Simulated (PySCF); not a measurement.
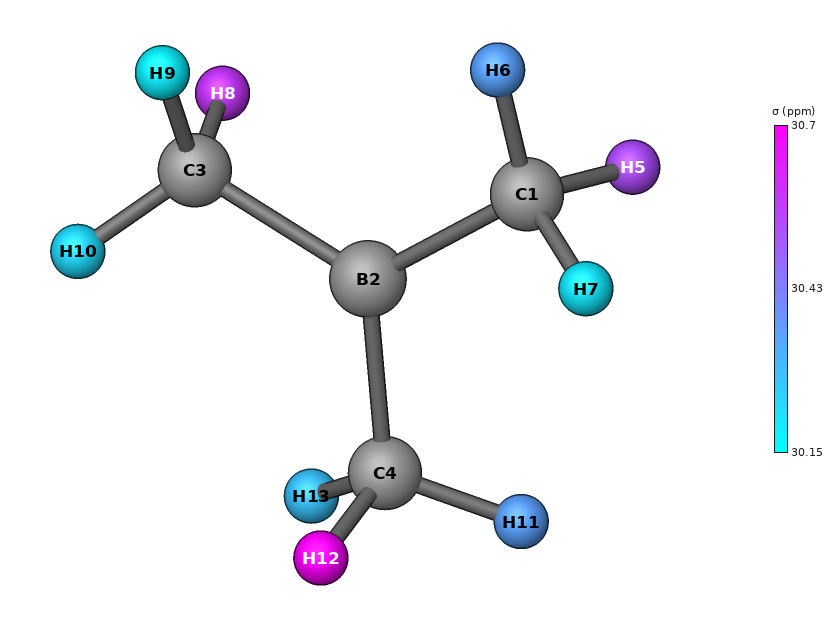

Atoms are coloured by their isotropic NMR shieldings (H only, the others grey). The computed structure is the end point of a PBE0-D3(BJ)/def2-SVP optimisation. No frequency run is at hand to confirm it as a minimum. Properties computed with GIAO PBE0/pcSseg-1 NMR shielding, non-relativistic, IEF-PCM tetrahydrofuran (PySCF 2.14.0).

List the isotropic NMR shieldings of the H atoms.

```json
{"atom": "H5", "σ (ppm)": "30.53"}
{"atom": "H6", "σ (ppm)": "30.35"}
{"atom": "H7", "σ (ppm)": "30.20"}
{"atom": "H8", "σ (ppm)": "30.58"}
{"atom": "H9", "σ (ppm)": "30.18"}
{"atom": "H10", "σ (ppm)": "30.22"}
{"atom": "H11", "σ (ppm)": "30.35"}
{"atom": "H12", "σ (ppm)": "30.70"}
{"atom": "H13", "σ (ppm)": "30.28"}
```

Cost: the PBE0/pcSseg-1 NMR shielding run behind this (13 atoms in its input) took 6.1 s on one thread of Arm Neoverse V1, with a peak memory of 0.58 GiB. The host was shared with other jobs, which can slow a run.
